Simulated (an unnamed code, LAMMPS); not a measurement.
# Liquid (Rb,Cs)F at 900 K (72 atoms): a single point, part 2 of 2

Aim: energy, forces, charges and density of states of liquid (Rb,Cs)F at 900 K (72 atoms) at a fixed geometry.

unnamed code; Kohn-Sham DFT, PBEsol, PAW (set soft_2), plane waves.

The cell: 18 Rb, 18 Cs and 36 F. The network of bonds at the start is that of the classical potential that made the cell. The ion parameters were fitted for water, not for melts. Only the Γ point is sampled, in a cell whose shortest periodic width is 13 Å. The levels lack spin–orbit coupling.

So far. Step 3 (Plane-wave single point): Mean intrinsic-atomic-orbital charges: Cs +0.92, F -0.89, Rb +0.87 e. The largest share in the top eV of filled states is F p (97 % of the projected weight), and in the lowest eV of empty states Rb s (56 % of the projected weight).

## Step 4: Structure statistics

These statistics describe the geometry on which the runs were made.

Density 3.20 g/cm³, 33.23 Å³ an atom.

g(r), total and by pair (bins of 0.2 Å):

```tsv
r (Å)	total	F-F	F-Cs	F-Rb	Cs-Cs	Cs-Rb	Rb-Rb
2.50	0.39	0.00	0.90	0.68	0.00	0.00	0.00
2.70	1.90	0.00	3.59	4.03	0.00	0.00	0.00
2.90	2.27	0.00	4.76	4.35	0.00	0.00	0.00
3.10	1.51	0.00	2.44	3.58	0.00	0.00	0.00
3.30	0.73	0.26	1.23	1.18	0.00	0.26	0.52
3.50	0.78	0.83	0.84	0.61	0.47	0.95	0.96
3.70	1.07	1.39	0.43	0.94	1.75	0.85	2.58
3.90	0.90	0.96	0.20	0.29	1.56	2.13	2.74
4.10	1.29	2.46	0.53	0.09	2.80	1.56	2.46
4.30	0.79	1.44	0.24	0.24	1.60	1.58	0.32
4.50	1.00	2.40	0.44	0.36	0.58	0.87	0.89
4.70	0.76	1.20	0.34	0.39	1.32	1.06	1.07
4.90	0.87	1.17	0.42	0.49	1.22	1.71	0.97
5.10	1.03	1.08	0.74	0.91	1.36	1.25	1.81
5.30	1.02	1.35	0.88	0.84	0.84	1.03	1.03
5.50	0.97	0.77	0.67	1.01	1.17	1.55	1.37
5.70	1.07	0.95	1.35	1.12	1.65	0.45	0.90
5.90	1.15	0.84	1.52	1.40	0.51	0.68	1.53
6.10	1.22	0.60	1.67	1.77	0.79	1.03	0.48
6.30	0.98	0.52	1.62	1.52	0.00	0.52	0.00
6.50	0.91	0.63	1.43	0.93	0.56	0.84	0.28
```

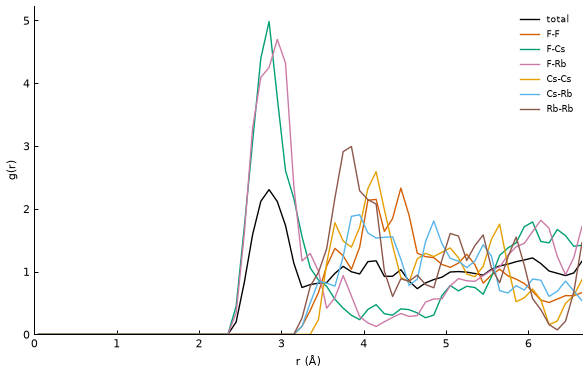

Pair distribution functions, lightly smoothed.

Bonds by pair of elements; cutoffs follow the first minimum of g(r), held within bounds set by covalent radii, and pairs that aren't listed don't count as bonded:

```tsv
pair A-B	cutoff (Å)	bonds	mean length (Å)	spread (Å)	shortest (Å)	B about A	A about B
F-Cs	3.73	83	2.99	0.278	2.52	2.31	4.61
F-Rb	3.27	71	2.89	0.168	2.54	1.97	3.94
```

The cutoff for F-Rb falls short of the minimum of g(r), so counts run low and odd coordinations can be artefacts.

How many atoms have how many bonded neighbours:

```tsv
element	mean	2	3	4	5	6
Cs	4.61	0	0	8	9	1
F	4.28	0	6	15	14	1
Rb	3.94	3	3	5	6	1
```

Bond angles, per cent of each kind in bins of 5°:

```tsv
angle (°)	F-Cs-F	F-Rb-F	Cs-F-Rb	Cs-F-Cs	Rb-F-Rb
60–65	0.7	0.0	0.9	0.0	0.0
65–70	2.6	2.6	0.9	2.6	4.3
70–75	3.3	2.6	7.0	5.1	4.3
75–80	6.5	6.0	9.6	9.0	11.4
80–85	13.1	12.8	8.7	12.8	11.4
85–90	11.8	11.1	10.4	19.2	14.3
90–95	8.5	7.7	7.8	5.1	7.1
95–100	8.5	12.8	4.3	3.9	1.4
100–105	6.5	10.3	6.1	5.1	2.9
105–110	2.6	5.1	8.7	3.9	2.9
110–115	5.2	5.1	1.7	2.6	4.3
115–120	3.9	2.6	3.5	3.9	2.9
120–125	2.6	0.9	4.3	1.3	10.0
125–130	1.3	0.9	3.5	1.3	1.4
130–135	2.0	0.9	2.6	1.3	4.3
135–140	0.7	0.9	2.6	2.6	4.3
140–145	3.3	0.9	0.0	1.3	5.7
145–150	4.6	0.9	4.3	5.1	4.3
150–155	2.6	0.9	2.6	6.4	1.4
155–160	2.6	3.4	3.5	1.3	0.0
160–165	3.9	4.3	3.5	1.3	1.4
165–170	2.0	3.4	2.6	2.6	0.0
170–175	0.7	4.3	0.9	2.6	0.0
175–180	0.7	0.0	0.0	0.0	0.0
```

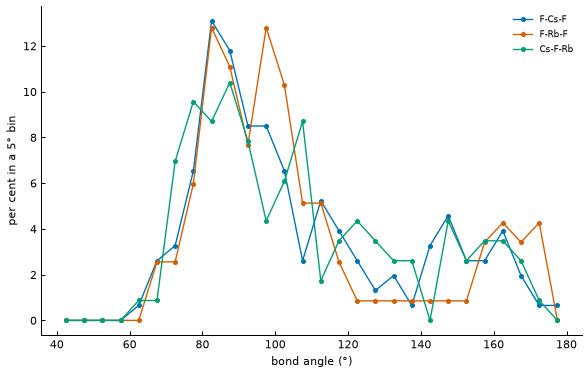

Distributions of the most common bond angles.

Bond angles (no mean is given where the spread exceeds 20°):

```tsv
angle	count	mean (°)	spread (°)
F-Cs-F	153	-	-
F-Rb-F	117	-	-
Cs-F-Rb	115	-	-
Cs-F-Cs	78	-	-
Rb-F-Rb	70	-	-
```

Bond length by coordination (bonds to H left out):

```tsv
element	coordination	atoms	mean bond length (Å)
Cs	4	8	2.90
Cs	5	9	3.05
Cs	6	1	3.02
F	3	6	2.93
F	4	15	2.90
F	5	14	3.00
F	6	1	2.85
Rb	2	3	2.92
Rb	3	3	2.87
Rb	4	5	2.90
Rb	5	6	2.88
Rb	6	1	2.88
```

First main peaks of g(r), for some of the pairs, lie near 2.8 Å (F-Cs), 3.0 Å (F-Rb) and 3.8 Å (Rb-Rb).

Local excerpt of 13 atoms (numbers count through the whole input) about Cs21, picked at random; x, y, z are measured from there.

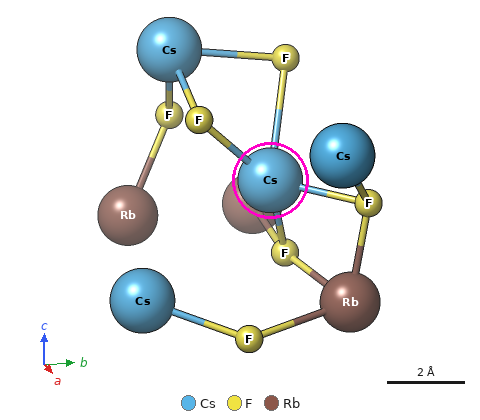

The atoms of the table, within 4.7 Å (arrows a, b, c point along x, y, z); some may hide others; the central atom is ringed.

```tsv
atom	x	y	z	distance (Å)	bonds	intrinsic-atomic-orbital charge (e)	Fx	Fy	Fz (eV/Å)
Cs21	0.00	0.00	0.00	0.00	4	0.93	-0.11	-0.20	0.79
F42	-1.16	0.61	-2.19	2.55	3	-0.89	-0.49	0.14	-0.90
F63	1.42	2.33	-0.40	2.75	4	-0.89	0.23	0.48	0.29
F60	0.63	-2.00	1.82	2.78	3	-0.91	0.49	-0.11	0.01
F65	-1.48	0.69	2.91	3.33	4	-0.90	-0.07	0.22	0.05
Rb6	1.19	1.88	-3.06	3.79	5	0.84	0.44	-0.03	0.32
Cs35	3.67	1.21	1.38	4.11	5	0.92	0.09	-1.09	-0.12
F49	-3.43	-2.01	1.09	4.12	5	-0.89	-0.34	0.04	-0.37
Cs25	-1.59	-2.36	3.23	4.31	4	0.92	-0.50	0.40	-0.48
F61	2.15	-0.97	-3.72	4.41	5	-0.90	-0.02	0.15	-0.01
Rb1	-3.01	-3.19	-1.44	4.62	5	0.85	0.13	-0.24	-0.40
Cs19	1.07	-3.59	-2.83	4.69	4	0.93	-1.09	0.11	-0.36
Rb13	-4.46	0.38	-1.58	4.75	2	0.89	0.16	-0.02	0.27
```

The column of bonds counts only the pairs F-Cs within 3.73 Å, F-Rb within 3.27 Å; other neighbours, such as metal atoms beside each other in a compound, aren't counted, and periodic images can show an atom twice.

## Step 5: Summary of results

```yaml
free_energy_per_atom: -2601.9752 eV/atom
pressure: -1.185 GPa
r_m_s_force_component: 0.2955 eV/Å
spacing_of_highest_filled_and_lowest_empty_level: 3.582 eV
wall_time_of_the_1_dft_run: 15 s
```

The highest filled and lowest empty levels differ by 3.58 eV (at Γ alone); a semilocal functional tends to put such gaps too low. In a disordered cell it changes from sample to sample and from frame to frame.

What to keep in mind: The force components of 0.30 eV/Å r.m.s. come partly from thermal motion and partly from the difference between the classical potential and DFT. The pressure of a single frame lacks the kinetic term.

Wall times in the study that this comes from, which may hold more runs than are used here (CsRbF2, 72 atoms), on shared hosts:

| program | run | level | k-mesh | cutoff | hardware | wall time |
| --- | --- | --- | --- | --- | --- | --- |
| unnamed code | SCF and DOS | PBEsol | 1×1×1 | 420 eV | 8 threads of Arm Neoverse V2 | 15 s |

[Logs are printed without paths, hosts, clocks, repeated set-up lines and the standing remarks that a program may print on its own settings, such as how far it seeks lower states.]

[Hosts, paths, dates, database ids (printed as entryN), source tags and the programs' standing remarks are cut or masked in the printed files.]
